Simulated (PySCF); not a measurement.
# C₃H₈SSi: NMR shifts at several levels of theory, part 2 of 2

PySCF 2.14.0. Atoms count from 0. Earlier steps stand in the parts before.

**9. NMR shieldings: wB97X-D/pcSseg-1**

What the job is given:

```
{"job": {"kind": "nmr", "xc": "wB97X-D", "basis": "pcSseg-1", "pop": false}, "charge": 0, "multiplicity": 1}
Si    -2.343524     0.260019     0.347049
S     -0.561298     1.441331     0.505689
C      0.650348     0.110168     0.533685
C      0.939503    -0.694415    -0.701608
C      1.931699     0.316815    -0.216974
H     -2.348500    -0.552040    -0.907821
H     -2.486186    -0.668761     1.509553
H     -3.477028     1.229242     0.329761
H      0.715108    -0.404435     1.497782
H      0.368396    -0.453410    -1.602150
H      1.163790    -1.756923    -0.572988
H      2.854892    -0.029817     0.254776
H      2.031847     1.243144    -0.788890
```

Method: GIAO wB97X-D/pcSseg-1 NMR shielding, non-relativistic, gas phase.

The log of the run:

```text
coarse grid: 11472 points
cycle   1  E = -806.6470364504  dE =  5.466e-01  |g| = 2.733e-01  |ddm| = 3.151e+00
cycle   2  E = -806.6638312382  dE = -1.679e-02  |g| = 1.947e-01  |ddm| = 5.710e-01
cycle   3  E = -806.6729212936  dE = -9.090e-03  |g| = 2.990e-02  |ddm| = 2.305e-01
cycle   4  E = -806.6731575298  dE = -2.362e-04  |g| = 1.298e-02  |ddm| = 4.846e-02
cycle   5  E = -806.6732022624  dE = -4.473e-05  |g| = 3.672e-03  |ddm| = 1.886e-02
cycle   6  E = -806.6732065762  dE = -4.314e-06  |g| = 7.718e-04  |ddm| = 6.598e-03
final grid: 100272 points
cycle   7  E = -806.7108808807  dE = -1.186e-04  |g| = 4.812e-03  |ddm| = 3.474e-02
cycle   8  E = -806.7108834742  dE = -2.593e-06  |g| = 3.494e-03  |ddm| = 8.545e-03
cycle   9  E = -806.7108860751  dE = -2.601e-06  |g| = 5.524e-04  |ddm| = 3.304e-03
cycle  10  E = -806.7108861740  dE = -9.890e-08  |g| = 2.123e-04  |ddm| = 9.872e-04
cycle  11  E = -806.7108861856  dE = -1.160e-08  |g| = 6.059e-05  |ddm| = 3.733e-04
cycle  12  E = -806.7108861868  dE = -1.159e-09  |g| = 1.465e-05  |ddm| = 9.500e-05
cycle  13  E = -806.7108861869  dE = -1.110e-10  |g| = 3.399e-06  |ddm| = 4.817e-05
converged SCF energy = -806.7108861869

GIAO shielding tensors (ppm)
atom      isotropic    diamagn.    paramagn.     s11        s22        s33       span
  0 Si     403.859     878.465    -474.605    353.281    395.678    462.620    109.339
  1 S      639.864    1058.181    -418.317    451.697    571.709    896.187    444.490
  2 C      172.010     253.394     -81.384    143.890    151.946    220.194     76.304
  3 C      173.092     251.806     -78.715    134.424    173.554    211.297     76.873
  4 C      172.839     254.378     -81.539    139.209    171.374    207.935     68.726
  5 H       26.877      29.139      -2.262     22.796     25.991     31.846      9.050
  6 H       26.881      28.602      -1.721     23.246     24.844     32.553      9.307
  7 H       26.939      27.735      -0.796     23.481     24.286     33.049      9.569
  8 H       29.928      32.162      -2.234     21.925     27.965     39.895     17.970
  9 H       30.952      31.527      -0.574     25.929     28.543     38.385     12.456
 10 H       30.643      30.923      -0.280     25.270     25.910     40.748     15.478
 11 H       30.520      30.234       0.286     24.592     26.021     40.946     16.354
 12 H       30.724      30.974      -0.250     24.692     28.718     38.762     14.071
```

Wall time 13 s (1 thread of Arm Neoverse V1, shared host); peak memory 0.75 GiB.

This run: δ C2 12.5, C3 11.6, Si0 -50.9, S1 -146, H5 4.48, H8 1.45 ppm (means over like atoms).

**10. NMR shieldings: LC-wPBE/pcSseg-1**

Settings changed since step 9:

```diff
@@ -1,2 +1,2 @@
-{"job": {"kind": "nmr", "xc": "wB97X-D", "basis": "pcSseg-1", "pop": false}, "charge": 0, "multiplicity": 1}
+{"job": {"kind": "nmr", "xc": "LC-wPBE", "basis": "pcSseg-1", "pop": false}, "charge": 0, "multiplicity": 1}
 Si    -2.343524     0.260019     0.347049
```

Level: GIAO LC-wPBE/pcSseg-1 NMR shielding, non-relativistic, gas phase.

The log of the run:

```text
coarse grid: 11472 points
cycle   1  E = -806.4006537953  dE =  6.238e-01  |g| = 3.077e-01  |ddm| = 3.143e+00
cycle   2  E = -806.4271913718  dE = -2.654e-02  |g| = 1.919e-01  |ddm| = 5.650e-01
cycle   3  E = -806.4354742663  dE = -8.283e-03  |g| = 4.051e-02  |ddm| = 2.209e-01
cycle   4  E = -806.4359745209  dE = -5.003e-04  |g| = 1.487e-02  |ddm| = 6.556e-02
cycle   5  E = -806.4360383217  dE = -6.380e-05  |g| = 3.846e-03  |ddm| = 2.398e-02
cycle   6  E = -806.4360443429  dE = -6.021e-06  |g| = 9.098e-04  |ddm| = 7.973e-03
final grid: 100272 points
cycle   7  E = -806.4816538392  dE = -4.242e-05  |g| = 6.955e-03  |ddm| = 2.528e-02
cycle   8  E = -806.4816566633  dE = -2.824e-06  |g| = 4.406e-03  |ddm| = 7.844e-03
cycle   9  E = -806.4816600588  dE = -3.395e-06  |g| = 5.713e-04  |ddm| = 3.712e-03
cycle  10  E = -806.4816601438  dE = -8.500e-08  |g| = 1.497e-04  |ddm| = 6.486e-04
cycle  11  E = -806.4816601419  dE =  1.928e-09  |g| = 4.946e-05  |ddm| = 3.144e-04
cycle  12  E = -806.4816601197  dE =  2.219e-08  |g| = 1.225e-05  |ddm| = 8.787e-05
cycle  13  E = -806.4816601132  dE =  6.469e-09  |g| = 2.812e-06  |ddm| = 4.633e-05
cycle  14  E = -806.4816601132  dE = -9.550e-12  |g| = 9.468e-07  |ddm| = 8.571e-06
converged SCF energy = -806.4816601132

GIAO shielding tensors (ppm)
atom      isotropic    diamagn.    paramagn.     s11        s22        s33       span
  0 Si     409.306     878.294    -468.989    360.245    401.090    466.582    106.337
  1 S      664.912    1057.958    -393.045    478.624    600.824    915.289    436.664
  2 C      177.925     253.129     -75.204    150.951    159.842    222.983     72.033
  3 C      177.446     251.572     -74.127    140.095    178.770    213.473     73.379
  4 C      177.251     254.390     -77.139    144.473    176.691    210.589     66.116
  5 H       26.932      29.001      -2.069     22.773     26.094     31.930      9.157
  6 H       26.923      28.484      -1.560     23.264     24.891     32.615      9.352
  7 H       26.963      27.621      -0.658     23.430     24.291     33.167      9.737
  8 H       29.942      32.115      -2.172     21.843     27.817     40.168     18.325
  9 H       30.841      31.362      -0.521     25.635     28.352     38.536     12.901
 10 H       30.572      30.868      -0.296     25.151     25.657     40.909     15.758
 11 H       30.435      30.282       0.153     24.432     25.755     41.117     16.685
 12 H       30.619      30.903      -0.284     24.442     28.451     38.964     14.522
```

Wall time 21 s (1 thread of Arm Neoverse V1, shared host); peak memory 0.75 GiB.

In short: δ C3 11.2, C2 10.6, Si0 -50.8, S1 -172, H5 4.39, H8 1.38 ppm (means over like atoms).

**11. Nuclear shieldings: PBE0/STO-3G**

Settings changed since step 10:

```diff
@@ -1,2 +1,2 @@
-{"job": {"kind": "nmr", "xc": "LC-wPBE", "basis": "pcSseg-1", "pop": false}, "charge": 0, "multiplicity": 1}
+{"job": {"kind": "nmr", "xc": "PBE0", "basis": "STO-3G", "pop": true}, "charge": 0, "multiplicity": 1}
 Si    -2.343524     0.260019     0.347049
```

With the program's defaults for keys left out, this is: GIAO PBE0/STO-3G NMR shielding, non-relativistic, gas phase.

The log of the run:

```text
coarse grid: 11472 points
cycle   1  E = -797.2396434436  dE =  1.018e-01  |g| = 2.607e-01  |ddm| = 4.372e+00
cycle   2  E = -797.2514433516  dE = -1.180e-02  |g| = 2.220e-01  |ddm| = 9.777e-01
cycle   3  E = -797.2719755635  dE = -2.053e-02  |g| = 2.413e-02  |ddm| = 4.504e-01
cycle   4  E = -797.2721258000  dE = -1.502e-04  |g| = 1.030e-02  |ddm| = 4.483e-02
cycle   5  E = -797.2721596736  dE = -3.387e-05  |g| = 1.321e-03  |ddm| = 1.623e-02
cycle   6  E = -797.2721602528  dE = -5.792e-07  |g| = 3.012e-04  |ddm| = 2.320e-03
final grid: 100272 points
cycle   7  E = -797.2448429218  dE = -4.701e-06  |g| = 3.401e-03  |ddm| = 1.245e-02
cycle   8  E = -797.2448438010  dE = -8.792e-07  |g| = 3.040e-03  |ddm| = 9.939e-03
cycle   9  E = -797.2448469701  dE = -3.169e-06  |g| = 3.181e-04  |ddm| = 4.793e-03
cycle  10  E = -797.2448470011  dE = -3.096e-08  |g| = 1.438e-05  |ddm| = 4.225e-04
cycle  11  E = -797.2448470012  dE = -7.503e-11  |g| = 5.406e-06  |ddm| = 3.394e-05
converged SCF energy = -797.2448470012

GIAO shielding tensors (ppm)
atom      isotropic    diamagn.    paramagn.     s11        s22        s33       span
  0 Si     568.682     869.991    -301.308    517.750    560.073    628.223    110.474
  1 S      840.765    1045.494    -204.729    677.157    781.204   1063.934    386.777
  2 C      210.207     251.802     -41.595    181.333    199.427    249.861     68.528
  3 C      218.434     252.917     -34.483    193.073    217.268    244.960     51.887
  4 C      217.621     254.566     -36.944    194.994    215.941    241.929     46.934
  5 H       30.743      32.587      -1.844     26.179     29.635     36.415     10.235
  6 H       30.733      31.579      -0.846     26.790     28.368     37.042     10.252
  7 H       30.663      29.844       0.819     26.477     27.620     37.892     11.416
  8 H       32.205      33.180      -0.975     24.951     30.016     41.648     16.697
  9 H       32.228      33.590      -1.362     26.733     30.075     39.877     13.144
 10 H       32.073      32.241      -0.168     26.501     27.716     42.002     15.502
 11 H       31.934      30.804       1.131     25.852     27.729     42.222     16.370
 12 H       31.996      31.671       0.324     25.662     29.831     40.494     14.832
```

Run time: 3.1 s. Hardware: 1 thread of Arm Neoverse V1, shared host; peak memory 0.42 GiB.

Key values: δ C2 24.5, C3 16.7, Si0 -51.1, S1 -216, H5 1.89, H10 0.60 ppm (means over like atoms).

**12. NMR shieldings: PBE0/6-31G**

Settings changed since step 11:

```diff
@@ -1,2 +1,2 @@
-{"job": {"kind": "nmr", "xc": "PBE0", "basis": "STO-3G", "pop": true}, "charge": 0, "multiplicity": 1}
+{"job": {"kind": "nmr", "xc": "PBE0", "basis": "6-31G", "pop": true}, "charge": 0, "multiplicity": 1}
 Si    -2.343524     0.260019     0.347049
```

Method: GIAO PBE0/6-31G NMR shielding, non-relativistic, gas phase.

The log of the run:

```text
coarse grid: 11472 points
cycle   1  E = -806.2902972089  dE =  5.181e-01  |g| = 2.755e-01  |ddm| = 3.319e+00
cycle   2  E = -806.2898047330  dE =  4.925e-04  |g| = 2.897e-01  |ddm| = 8.588e-01
cycle   3  E = -806.3168258813  dE = -2.702e-02  |g| = 1.404e-02  |ddm| = 4.473e-01
cycle   4  E = -806.3168710222  dE = -4.514e-05  |g| = 8.585e-03  |ddm| = 3.024e-02
cycle   5  E = -806.3168898440  dE = -1.882e-05  |g| = 1.583e-03  |ddm| = 1.007e-02
cycle   6  E = -806.3168905495  dE = -7.055e-07  |g| = 3.937e-04  |ddm| = 3.320e-03
final grid: 100272 points
cycle   7  E = -806.2557164147  dE = -6.724e-06  |g| = 6.967e-03  |ddm| = 1.998e-02
cycle   8  E = -806.2557089016  dE =  7.513e-06  |g| = 8.617e-03  |ddm| = 2.025e-02
cycle   9  E = -806.2557304043  dE = -2.150e-05  |g| = 3.552e-04  |ddm| = 1.199e-02
cycle  10  E = -806.2557304386  dE = -3.431e-08  |g| = 9.071e-05  |ddm| = 5.398e-04
cycle  11  E = -806.2557304407  dE = -2.175e-09  |g| = 1.542e-05  |ddm| = 1.338e-04
cycle  12  E = -806.2557304408  dE = -8.617e-11  |g| = 4.174e-06  |ddm| = 3.793e-05
converged SCF energy = -806.2557304408

GIAO shielding tensors (ppm)
atom      isotropic    diamagn.    paramagn.     s11        s22        s33       span
  0 Si     472.845     880.717    -407.872    429.570    458.797    530.168    100.598
  1 S      708.040    1056.292    -348.252    533.743    639.898    950.480    416.738
  2 C      183.225     252.206     -68.981    153.349    167.829    228.497     75.148
  3 C      186.896     252.218     -65.322    150.408    189.548    220.732     70.324
  4 C      185.963     257.002     -71.039    154.816    186.541    216.532     61.716
  5 H       28.370      29.011      -0.641     24.087     27.354     33.670      9.584
  6 H       28.402      28.768      -0.367     24.740     26.075     34.391      9.651
  7 H       28.601      28.588       0.013     24.708     25.786     35.307     10.599
  8 H       30.867      31.679      -0.812     22.678     29.129     40.794     18.116
  9 H       31.893      30.866       1.027     26.924     29.934     38.821     11.897
 10 H       31.633      31.299       0.334     26.241     27.095     41.563     15.322
 11 H       31.420      31.492      -0.071     25.408     27.086     41.766     16.358
 12 H       31.508      31.060       0.448     25.587     29.765     39.172     13.585
```

It took 6 s on 1 thread of Arm Neoverse V1, shared host; peak memory 0.45 GiB.

This run: δ C2 16.3, C3 13.1, Si0 -28.1, S1 -167, H5 4.15, H8 1.74 ppm (means over like atoms).

**13. Comparing the runs: NMR shifts**

Shifts (ppm) of some atoms, chosen among heavy atoms and hydrogens apart, means over like atoms, with basis size and wall time:

```tsv
run	C2	C3	H5	H8	H10	Si0	S1	functions	time
PBE0/pcSseg-1	13.6	11.4	4.53	1.56	0.82	-52.5	-141	139	9.4 s
mPW1PW91/pcSseg-1	13.6	11.5	4.49	1.54	0.81	-51.3	-141	139	9.5 s
WP04/pcSseg-1	17.4	12.6	3.89	1.56	0.79	-45.5	-113	139	9.9 s
B97-2/pcSseg-1	13.9	11.4	4.44	1.56	0.81	-51.0	-134	139	9.4 s
BHandHLYP/pcSseg-1	11.0	10.1	4.32	1.42	0.79	-51.4	-149	139	9.7 s
CAM-B3LYP/pcSseg-1	12.4	10.9	4.42	1.47	0.80	-53.8	-139	139	14 s
wB97X-D/pcSseg-1	12.5	11.6	4.48	1.45	0.80	-50.9	-146	139	13 s
LC-wPBE/pcSseg-1	10.6	11.2	4.39	1.38	0.82	-50.8	-172	139	21 s
PBE0/STO-3G	24.5	16.7	1.89	0.40	0.60	-51.1	-216	41	3.1 s
PBE0/6-31G	16.3	13.1	4.15	1.74	1.09	-28.1	-167	69	6 s
```

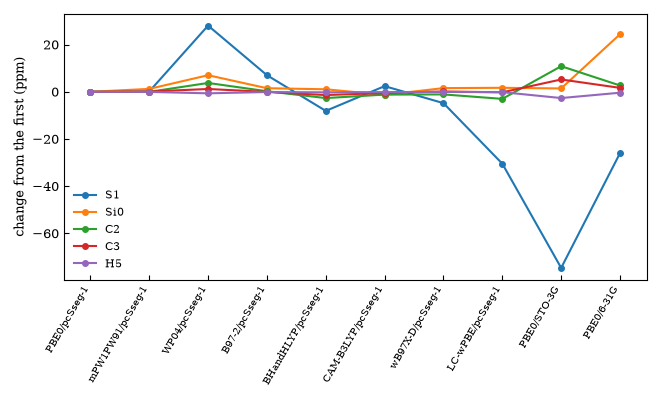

How five of the tabulated atoms move from run to run.

**14. What came out**

What follows sums up all 2 parts.

```
                                                               quantity                                             value
                                                            point group                                                C1
                                   rotational constants (main isotopes)                              6.59, 1.88, 1.59 GHz
13C shifts against TMS (PBE0/pcSseg-1, means over atoms taken as alike)                                    13.6, 11.4 ppm
 1H shifts against TMS (PBE0/pcSseg-1, means over atoms taken as alike)                        4.53, 1.56, 0.82, 0.54 ppm
                                29Si shifts against TMS (PBE0/pcSseg-1)                                         -52.5 ppm
                                 33S shifts against CS2 (PBE0/pcSseg-1)                                          -141 ppm
                                               range of the shift of S1                                  -216 to -113 ppm
                                          property runs in this session  10, of which 0 failed and 1 gave unsound results
```

In words: Single values in the summary come from the first run of each kind that ended normally (PBE0/pcSseg-1), which need not be the best level. Relaxing lowered the energy by 0.122 eV in 5 steps; the close pair that moved most is Si0–H6, from 1.444 to 1.495 Å. No frequency check was run at this level, so the end point may be a saddle. At PBE0/pcSseg-1: Shielding is most anisotropic at S1 (span 439 ppm, paramagnetic term -421 ppm). In ppm, S1 moves most: its shift spreads over 103 ppm, from -216 (PBE0/STO-3G) to -113 (WP04/pcSseg-1). A minimal basis is unusable for shieldings, so that end is no result.
